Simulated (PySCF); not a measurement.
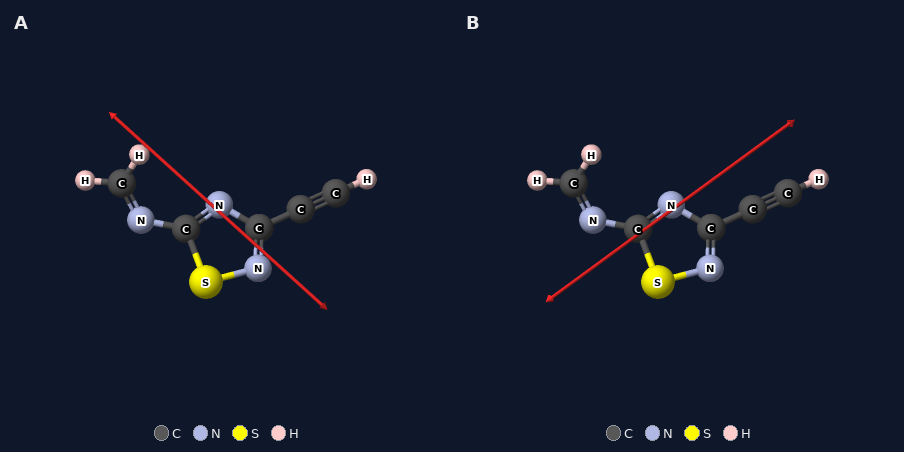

The double arrows show the directions of two transition dipoles from the ground state (lengths mean nothing). The computed structure is the end point of a GFN2-xTB optimisation. No frequency run is at hand to confirm it as a minimum. Level of theory: TDDFT PBE0/def2-SVPD, vertical, gas phase, core orbitals frozen in the response (PySCF 2.14.0).

One belongs to singlet state 1 and one to singlet state 4. Which is which?

A: state 1, 3.86 eV (321 nm), oscillator strength 0.053, mainly HOMO → LUMO (weight 0.80).
B: state 4, 5.16 eV (240 nm), oscillator strength 0.14, mainly HOMO → LUMO+1 (weight 0.73).

The TDDFT PBE0/def2-SVPD run behind this (12 atoms in its input) took 41 s of wall time on one thread of Arm Neoverse V1, with a peak memory of 0.94 GiB. The host was shared with other jobs.
